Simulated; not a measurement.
# Run report: BSiH2ClOF2, molecular dynamics (part 1 of 3)

System: BSiH2ClOF2.
Method: RKS B3LYP-D4/def2-SVP.

It belongs to a series of runs on one base structure; here: dynamics from the highest image of the converged band.

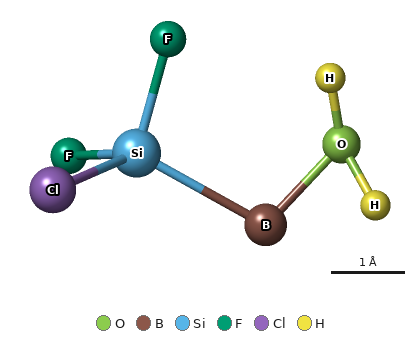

*The starting structure (ball-and-stick view, seen at a tilt).*

The input
```yaml
crystal:
  periodic: [false, false, false]
  atoms:
    - { symbol: O, position_ang: [1.107522, -1.081844, 0.799799] }
    - { symbol: B, position_ang: [-0.406687, -1.033172, 0.594853] }
    - { symbol: Si, position_ang: [-0.68955, 0.514493, -0.708966] }
    - { symbol: F, position_ang: [-1.13032, 0.118504, -2.212761] }
    - { symbol: F, position_ang: [0.801816, 1.192491, -0.847094] }
    - { symbol: Cl, position_ang: [-1.96084, 1.982954, -0.03715] }
    - { symbol: H, position_ang: [1.706338, -0.298724, 0.659267] }
    - { symbol: H, position_ang: [0.66382, -1.451702, 1.696151] }
basis:
  gaussian: { orbitals: def2-SVP }
hamiltonian:
  xc: b3lyp
  dispersion: d4
md:
  timestep: 0.5
  n_steps: 200
  ensemble: nve
  temperature: 300.0
  initial_velocities: maxwell_boltzmann
  seed: 7514
```

Run on 2 threads of Arm Neoverse V1, 24 GiB of memory available, shared host.

Launched with:
```bash
dft run input.yaml --threads 2 --pin off --max-ram 3072MiB --backend cpu --events-out ev --progress --plain --runs-dir out
```

Log
```
Engine: dft, aarch64-unknown-linux-gnu
Functional definition: B3LYP
  parameter a0 = 0.2
  parameter ax = 0.72
  parameter ac = 0.81
  exchange = (1 - a0 - ax)*slater_x + ax*b88_x + a0*exact_x
  correlation = (1 - ac)*vwn_rpa_c + ac*lyp_c
1036 factors; integrals over basis functions are off by at most 3.0e-4 eV
mean field evaluation 1: about -28573.7189 eV, gradient 5.4e1 eV
mean field evaluation 2: about -28567.0818 eV, gradient 8.5e1 eV
mean field evaluation 4: about -28578.5119 eV, gradient 2.7e0 eV
mean field evaluation 8: about -28578.5473 eV, gradient 3.6e-2 eV
mean field evaluation 16: about -28578.5473 eV, gradient 2.3e-5 eV
mean field -28578.54734383 eV, -1050.2422436506 hartree, gradient 2.3e-5 eV, S^2 0.000000; 0 other end points of the search recorded, 0 dependent functions left out
the calculation of the forces begins
reference -28578.54757251 eV, -1050.2422520545 hartree; 32, 32 occupied and 70, 70 virtual orbitals, 1036 factors
md step     0: t =     0.00 fs  T =   300.0 K  F+E_penalty+E_count = -28578.89243727 eV  E_kin = 0.232668 eV  conserved = -28578.65976927 eV  (29 SCF iters)
these checks for a lower state are left out or cut short: starts, cluster_reference, orbital_swaps, neighbouring_geometries, increment
1036 factors; integrals over basis functions are off by at most 3.0e-4 eV
mean field -28578.54236969 eV, -1050.2420608542 hartree, gradient 2.3e-5 eV, S^2 0.000000; 0 other end points of the search recorded, 0 dependent functions left out
the calculation of the forces begins
reference -28578.54259827 eV, -1050.2420692545 hartree; 32, 32 occupied and 70, 70 virtual orbitals, 1036 factors
md step     1: t =     0.50 fs  T =   293.8 K  F+E_penalty+E_count = -28578.88750897 eV  E_kin = 0.227834 eV  conserved = -28578.65967492 eV  (33 SCF iters, 3 dispersion substeps)
[... from here on the SCF iterations and repeated set-up lines of each step are left out, up to the last step ...]
md step     2: t =     1.00 fs  T =   276.5 K  F+E_penalty+E_count = -28578.87391033 eV  E_kin = 0.214448 eV  conserved = -28578.65946264 eV  (33 SCF iters, 3 dispersion substeps)
md step     3: t =     1.50 fs  T =   252.4 K  F+E_penalty+E_count = -28578.85493551 eV  E_kin = 0.195730 eV  conserved = -28578.65920541 eV  (33 SCF iters, 3 dispersion substeps)
md step     4: t =     2.00 fs  T =   226.5 K  F+E_penalty+E_count = -28578.83463502 eV  E_kin = 0.175668 eV  conserved = -28578.65896720 eV  (32 SCF iters, 3 dispersion substeps)
md step     5: t =     2.50 fs  T =   203.7 K  F+E_penalty+E_count = -28578.81679495 eV  E_kin = 0.158002 eV  conserved = -28578.65879298 eV  (34 SCF iters, 3 dispersion substeps)
md step     6: t =     3.00 fs  T =   187.6 K  F+E_penalty+E_count = -28578.80419577 eV  E_kin = 0.145485 eV  conserved = -28578.65871108 eV  (35 SCF iters, 3 dispersion substeps)
md step     7: t =     3.50 fs  T =   179.7 K  F+E_penalty+E_count = -28578.79814092 eV  E_kin = 0.139404 eV  conserved = -28578.65873644 eV  (34 SCF iters, 3 dispersion substeps)
md step     8: t =     4.00 fs  T =   179.7 K  F+E_penalty+E_count = -28578.79822079 eV  E_kin = 0.139351 eV  conserved = -28578.65886995 eV  (34 SCF iters, 3 dispersion substeps)
md step     9: t =     4.50 fs  T =   184.7 K  F+E_penalty+E_count = -28578.80233052 eV  E_kin = 0.143239 eV  conserved = -28578.65909167 eV  (33 SCF iters, 3 dispersion substeps)
md step    10: t =     5.00 fs  T =   190.4 K  F+E_penalty+E_count = -28578.80704136 eV  E_kin = 0.147691 eV  conserved = -28578.65935074 eV  (34 SCF iters, 3 dispersion substeps)
md step    11: t =     5.50 fs  T =   192.0 K  F+E_penalty+E_count = -28578.80845916 eV  E_kin = 0.148897 eV  conserved = -28578.65956174 eV  (34 SCF iters, 3 dispersion substeps)
md step    12: t =     6.00 fs  T =   185.6 K  F+E_penalty+E_count = -28578.80358555 eV  E_kin = 0.143962 eV  conserved = -28578.65962341 eV  (34 SCF iters, 3 dispersion substeps)
md step    13: t =     6.50 fs  T =   170.7 K  F+E_penalty+E_count = -28578.79184365 eV  E_kin = 0.132371 eV  conserved = -28578.65947293 eV  (34 SCF iters, 3 dispersion substeps)
md step    14: t =     7.00 fs  T =   150.6 K  F+E_penalty+E_count = -28578.77593914 eV  E_kin = 0.116787 eV  conserved = -28578.65915246 eV  (34 SCF iters, 3 dispersion substeps)
md step    15: t =     7.50 fs  T =   131.9 K  F+E_penalty+E_count = -28578.76111201 eV  E_kin = 0.102292 eV  conserved = -28578.65882036 eV  (34 SCF iters, 3 dispersion substeps)
md step    16: t =     8.00 fs  T =   121.3 K  F+E_penalty+E_count = -28578.75270132 eV  E_kin = 0.094046 eV  conserved = -28578.65865524 eV  (34 SCF iters, 3 dispersion substeps)
md step    17: t =     8.50 fs  T =   122.2 K  F+E_penalty+E_count = -28578.75347321 eV  E_kin = 0.094757 eV  conserved = -28578.65871626 eV  (29 SCF iters, 3 dispersion substeps)
md step    18: t =     9.00 fs  T =   133.8 K  F+E_penalty+E_count = -28578.76269878 eV  E_kin = 0.103788 eV  conserved = -28578.65891079 eV  (34 SCF iters, 3 dispersion substeps)
md step    19: t =     9.50 fs  T =   152.6 K  F+E_penalty+E_count = -28578.77744445 eV  E_kin = 0.118340 eV  conserved = -28578.65910494 eV  (33 SCF iters, 3 dispersion substeps)
md step    20: t =    10.00 fs  T =   174.5 K  F+E_penalty+E_count = -28578.79456057 eV  E_kin = 0.135327 eV  conserved = -28578.65923389 eV  (33 SCF iters, 3 dispersion substeps)
md step    21: t =    10.50 fs  T =   196.6 K  F+E_penalty+E_count = -28578.81176135 eV  E_kin = 0.152454 eV  conserved = -28578.65930711 eV  (34 SCF iters, 3 dispersion substeps)
md step    22: t =    11.00 fs  T =   217.0 K  F+E_penalty+E_count = -28578.82764421 eV  E_kin = 0.168300 eV  conserved = -28578.65934390 eV  (33 SCF iters, 3 dispersion substeps)
md step    23: t =    11.50 fs  T =   234.9 K  F+E_penalty+E_count = -28578.84148153 eV  E_kin = 0.182142 eV  conserved = -28578.65933917 eV  (33 SCF iters, 3 dispersion substeps)
md step    24: t =    12.00 fs  T =   250.2 K  F+E_penalty+E_count = -28578.85329296 eV  E_kin = 0.194014 eV  conserved = -28578.65927926 eV  (33 SCF iters, 3 dispersion substeps)
md step    25: t =    12.50 fs  T =   264.1 K  F+E_penalty+E_count = -28578.86401092 eV  E_kin = 0.204840 eV  conserved = -28578.65917099 eV  (33 SCF iters, 3 dispersion substeps)
md step    26: t =    13.00 fs  T =   278.9 K  F+E_penalty+E_count = -28578.87534445 eV  E_kin = 0.216295 eV  conserved = -28578.65904932 eV  (33 SCF iters, 3 dispersion substeps)
md step    27: t =    13.50 fs  T =   296.9 K  F+E_penalty+E_count = -28578.88922493 eV  E_kin = 0.230261 eV  conserved = -28578.65896391 eV  (33 SCF iters, 3 dispersion substeps)
md step    28: t =    14.00 fs  T =   319.9 K  F+E_penalty+E_count = -28578.90703442 eV  E_kin = 0.248077 eV  conserved = -28578.65895712 eV  (34 SCF iters, 3 dispersion substeps)
md step    29: t =    14.50 fs  T =   348.0 K  F+E_penalty+E_count = -28578.92894869 eV  E_kin = 0.269902 eV  conserved = -28578.65904630 eV  (34 SCF iters, 3 dispersion substeps)
md step    30: t =    15.00 fs  T =   379.7 K  F+E_penalty+E_count = -28578.95368266 eV  E_kin = 0.294471 eV  conserved = -28578.65921133 eV  (33 SCF iters, 3 dispersion substeps)
md step    31: t =    15.50 fs  T =   411.8 K  F+E_penalty+E_count = -28578.97880980 eV  E_kin = 0.319412 eV  conserved = -28578.65939740 eV  (34 SCF iters, 3 dispersion substeps)
md step    32: t =    16.00 fs  T =   441.1 K  F+E_penalty+E_count = -28579.00161026 eV  E_kin = 0.342076 eV  conserved = -28578.65953400 eV  (31 SCF iters, 3 dispersion substeps)
md step    33: t =    16.50 fs  T =   464.9 K  F+E_penalty+E_count = -28579.02012088 eV  E_kin = 0.360548 eV  conserved = -28578.65957316 eV  (31 SCF iters, 3 dispersion substeps)
md step    34: t =    17.00 fs  T =   482.6 K  F+E_penalty+E_count = -28579.03382456 eV  E_kin = 0.374307 eV  conserved = -28578.65951754 eV  (31 SCF iters, 3 dispersion substeps)
md step    35: t =    17.50 fs  T =   495.4 K  F+E_penalty+E_count = -28579.04359302 eV  E_kin = 0.384190 eV  conserved = -28578.65940350 eV  (29 SCF iters, 3 dispersion substeps)
md step    36: t =    18.00 fs  T =   505.3 K  F+E_penalty+E_count = -28579.05113068 eV  E_kin = 0.391872 eV  conserved = -28578.65925892 eV  (32 SCF iters, 3 dispersion substeps)
md step    37: t =    18.50 fs  T =   515.0 K  F+E_penalty+E_count = -28579.05849810 eV  E_kin = 0.399387 eV  conserved = -28578.65911116 eV  (32 SCF iters, 3 dispersion substeps)
md step    38: t =    19.00 fs  T =   526.8 K  F+E_penalty+E_count = -28579.06760978 eV  E_kin = 0.408560 eV  conserved = -28578.65904939 eV  (32 SCF iters, 3 dispersion substeps)
md step    39: t =    19.50 fs  T =   541.3 K  F+E_penalty+E_count = -28579.07897761 eV  E_kin = 0.419783 eV  conserved = -28578.65919419 eV  (32 SCF iters, 3 dispersion substeps)
md step    40: t =    20.00 fs  T =   555.3 K  F+E_penalty+E_count = -28579.09018537 eV  E_kin = 0.430642 eV  conserved = -28578.65954381 eV  (32 SCF iters, 3 dispersion substeps)
md step    41: t =    20.50 fs  T =   562.5 K  F+E_penalty+E_count = -28579.09612977 eV  E_kin = 0.436225 eV  conserved = -28578.65990496 eV  (32 SCF iters, 3 dispersion substeps)
md step    42: t =    21.00 fs  T =   556.8 K  F+E_penalty+E_count = -28579.09184389 eV  E_kin = 0.431800 eV  conserved = -28578.66004401 eV  (32 SCF iters, 3 dispersion substeps)
md step    43: t =    21.50 fs  T =   536.3 K  F+E_penalty+E_count = -28579.07581717 eV  E_kin = 0.415940 eV  conserved = -28578.65987691 eV  (32 SCF iters, 3 dispersion substeps)
md step    44: t =    22.00 fs  T =   505.0 K  F+E_penalty+E_count = -28579.05118330 eV  E_kin = 0.391684 eV  conserved = -28578.65949883 eV  (33 SCF iters, 3 dispersion substeps)
md step    45: t =    22.50 fs  T =   470.9 K  F+E_penalty+E_count = -28579.02428298 eV  E_kin = 0.365198 eV  conserved = -28578.65908501 eV  (32 SCF iters, 3 dispersion substeps)
md step    46: t =    23.00 fs  T =   442.5 K  F+E_penalty+E_count = -28579.00196491 eV  E_kin = 0.343173 eV  conserved = -28578.65879145 eV  (33 SCF iters, 3 dispersion substeps)
md step    47: t =    23.50 fs  T =   426.0 K  F+E_penalty+E_count = -28578.98912546 eV  E_kin = 0.330418 eV  conserved = -28578.65870794 eV  (32 SCF iters, 3 dispersion substeps)
md step    48: t =    24.00 fs  T =   423.4 K  F+E_penalty+E_count = -28578.98725502 eV  E_kin = 0.328403 eV  conserved = -28578.65885213 eV  (32 SCF iters, 3 dispersion substeps)
md step    49: t =    24.50 fs  T =   431.9 K  F+E_penalty+E_count = -28578.99414306 eV  E_kin = 0.334967 eV  conserved = -28578.65917594 eV  (32 SCF iters, 3 dispersion substeps)
md step    50: t =    25.00 fs  T =   444.9 K  F+E_penalty+E_count = -28579.00465928 eV  E_kin = 0.345085 eV  conserved = -28578.65957412 eV  (32 SCF iters, 3 dispersion substeps)
md step    51: t =    25.50 fs  T =   454.6 K  F+E_penalty+E_count = -28579.01244723 eV  E_kin = 0.352543 eV  conserved = -28578.65990385 eV  (31 SCF iters, 3 dispersion substeps)
md step    52: t =    26.00 fs  T =   454.1 K  F+E_penalty+E_count = -28579.01219684 eV  E_kin = 0.352175 eV  conserved = -28578.66002191 eV  (31 SCF iters, 3 dispersion substeps)
md step    53: t =    26.50 fs  T =   441.0 K  F+E_penalty+E_count = -28579.00188395 eV  E_kin = 0.342045 eV  conserved = -28578.65983879 eV  (31 SCF iters, 3 dispersion substeps)
md step    54: t =    27.00 fs  T =   418.7 K  F+E_penalty+E_count = -28578.98411784 eV  E_kin = 0.324738 eV  conserved = -28578.65937954 eV  (29 SCF iters, 3 dispersion substeps)
md step    55: t =    27.50 fs  T =   395.7 K  F+E_penalty+E_count = -28578.96568040 eV  E_kin = 0.306854 eV  conserved = -28578.65882635 eV  (31 SCF iters, 3 dispersion substeps)
md step    56: t =    28.00 fs  T =   381.9 K  F+E_penalty+E_count = -28578.95468245 eV  E_kin = 0.296197 eV  conserved = -28578.65848507 eV  (31 SCF iters, 3 dispersion substeps)
md step    57: t =    28.50 fs  T =   383.5 K  F+E_penalty+E_count = -28578.95600285 eV  E_kin = 0.297401 eV  conserved = -28578.65860162 eV  (31 SCF iters, 3 dispersion substeps)
md step    58: t =    29.00 fs  T =   398.0 K  F+E_penalty+E_count = -28578.96776619 eV  E_kin = 0.308639 eV  conserved = -28578.65912705 eV  (31 SCF iters, 3 dispersion substeps)
md step    59: t =    29.50 fs  T =   415.7 K  F+E_penalty+E_count = -28578.98211704 eV  E_kin = 0.322402 eV  conserved = -28578.65971514 eV  (31 SCF iters, 3 dispersion substeps)
md step    60: t =    30.00 fs  T =   425.8 K  F+E_penalty+E_count = -28578.99025482 eV  E_kin = 0.330249 eV  conserved = -28578.66000617 eV  (31 SCF iters, 3 dispersion substeps)
md step    61: t =    30.50 fs  T =   422.8 K  F+E_penalty+E_count = -28578.98775703 eV  E_kin = 0.327875 eV  conserved = -28578.65988248 eV  (31 SCF iters, 3 dispersion substeps)
md step    62: t =    31.00 fs  T =   408.7 K  F+E_penalty+E_count = -28578.97647588 eV  E_kin = 0.317004 eV  conserved = -28578.65947174 eV  (31 SCF iters, 3 dispersion substeps)
md step    63: t =    31.50 fs  T =   391.7 K  F+E_penalty+E_count = -28578.96275478 eV  E_kin = 0.303759 eV  conserved = -28578.65899571 eV  (31 SCF iters, 3 dispersion substeps)
md step    64: t =    32.00 fs  T =   380.9 K  F+E_penalty+E_count = -28578.95406066 eV  E_kin = 0.295417 eV  conserved = -28578.65864365 eV  (31 SCF iters, 3 dispersion substeps)
md step    65: t =    32.50 fs  T =   383.5 K  F+E_penalty+E_count = -28578.95598245 eV  E_kin = 0.297458 eV  conserved = -28578.65852464 eV  (32 SCF iters, 3 dispersion substeps)
md step    66: t =    33.00 fs  T =   402.0 K  F+E_penalty+E_count = -28578.97042691 eV  E_kin = 0.311757 eV  conserved = -28578.65866993 eV  (32 SCF iters, 3 dispersion substeps)
md step    67: t =    33.50 fs  T =   433.3 K  F+E_penalty+E_count = -28578.99507081 eV  E_kin = 0.336027 eV  conserved = -28578.65904373 eV  (32 SCF iters, 3 dispersion substeps)
md step    68: t =    34.00 fs  T =   469.9 K  F+E_penalty+E_count = -28579.02394744 eV  E_kin = 0.364403 eV  conserved = -28578.65954478 eV  (32 SCF iters, 3 dispersion substeps)
md step    69: t =    34.50 fs  T =   501.7 K  F+E_penalty+E_count = -28579.04912233 eV  E_kin = 0.389116 eV  conserved = -28578.66000612 eV  (32 SCF iters, 3 dispersion substeps)
md step    70: t =    35.00 fs  T =   519.8 K  F+E_penalty+E_count = -28579.06337558 eV  E_kin = 0.403152 eV  conserved = -28578.66022365 eV  (31 SCF iters, 3 dispersion substeps)
md step    71: t =    35.50 fs  T =   520.1 K  F+E_penalty+E_count = -28579.06337660 eV  E_kin = 0.403341 eV  conserved = -28578.66003550 eV  (31 SCF iters, 3 dispersion substeps)
md step    72: t =    36.00 fs  T =   506.2 K  F+E_penalty+E_count = -28579.05205386 eV  E_kin = 0.392600 eV  conserved = -28578.65945337 eV  (31 SCF iters, 3 dispersion substeps)
md step    73: t =    36.50 fs  T =   489.3 K  F+E_penalty+E_count = -28579.03822370 eV  E_kin = 0.379470 eV  conserved = -28578.65875349 eV  (29 SCF iters, 3 dispersion substeps)
md step    74: t =    37.00 fs  T =   482.1 K  F+E_penalty+E_count = -28579.03229009 eV  E_kin = 0.373909 eV  conserved = -28578.65838159 eV  (32 SCF iters, 3 dispersion substeps)
md step    75: t =    37.50 fs  T =   491.3 K  F+E_penalty+E_count = -28579.03966874 eV  E_kin = 0.381046 eV  conserved = -28578.65862277 eV  (31 SCF iters, 3 dispersion substeps)
md step    76: t =    38.00 fs  T =   512.4 K  F+E_penalty+E_count = -28579.05670039 eV  E_kin = 0.397372 eV  conserved = -28578.65932848 eV  (31 SCF iters, 3 dispersion substeps)
md step    77: t =    38.50 fs  T =   532.3 K  F+E_penalty+E_count = -28579.07285316 eV  E_kin = 0.412823 eV  conserved = -28578.66002992 eV  (31 SCF iters, 3 dispersion substeps)
md step    78: t =    39.00 fs  T =   538.0 K  F+E_penalty+E_count = -28579.07757382 eV  E_kin = 0.417244 eV  conserved = -28578.66033007 eV  (31 SCF iters, 3 dispersion substeps)
md step    79: t =    39.50 fs  T =   523.6 K  F+E_penalty+E_count = -28579.06625163 eV  E_kin = 0.406104 eV  conserved = -28578.66014742 eV  (31 SCF iters, 3 dispersion substeps)
md step    80: t =    40.00 fs  T =   492.5 K  F+E_penalty+E_count = -28579.04164948 eV  E_kin = 0.381994 eV  conserved = -28578.65965563 eV  (31 SCF iters, 3 dispersion substeps)
md step    81: t =    40.50 fs  T =   454.3 K  F+E_penalty+E_count = -28579.01143183 eV  E_kin = 0.352331 eV  conserved = -28578.65910094 eV  (31 SCF iters, 3 dispersion substeps)
md step    82: t =    41.00 fs  T =   420.0 K  F+E_penalty+E_count = -28578.98439214 eV  E_kin = 0.325714 eV  conserved = -28578.65867811 eV  (31 SCF iters, 3 dispersion substeps)
md step    83: t =    41.50 fs  T =   398.2 K  F+E_penalty+E_count = -28578.96732077 eV  E_kin = 0.308823 eV  conserved = -28578.65849742 eV  (32 SCF iters, 3 dispersion substeps)
md step    84: t =    42.00 fs  T =   392.7 K  F+E_penalty+E_count = -28578.96315032 eV  E_kin = 0.304553 eV  conserved = -28578.65859709 eV  (32 SCF iters, 3 dispersion substeps)
md step    85: t =    42.50 fs  T =   401.4 K  F+E_penalty+E_count = -28578.97029226 eV  E_kin = 0.311336 eV  conserved = -28578.65895584 eV  (32 SCF iters, 3 dispersion substeps)
md step    86: t =    43.00 fs  T =   417.1 K  F+E_penalty+E_count = -28578.98300527 eV  E_kin = 0.323516 eV  conserved = -28578.65948945 eV  (32 SCF iters, 3 dispersion substeps)
md step    87: t =    43.50 fs  T =   429.1 K  F+E_penalty+E_count = -28578.99283681 eV  E_kin = 0.332800 eV  conserved = -28578.66003675 eV  (31 SCF iters, 3 dispersion substeps)
```

The B3LYP-D4/def2-SVP dynamics run behind this (8 atoms in its input) took 8.4 min on 2 threads of Arm Neoverse V1. The machine was shared, and the program was a development build.
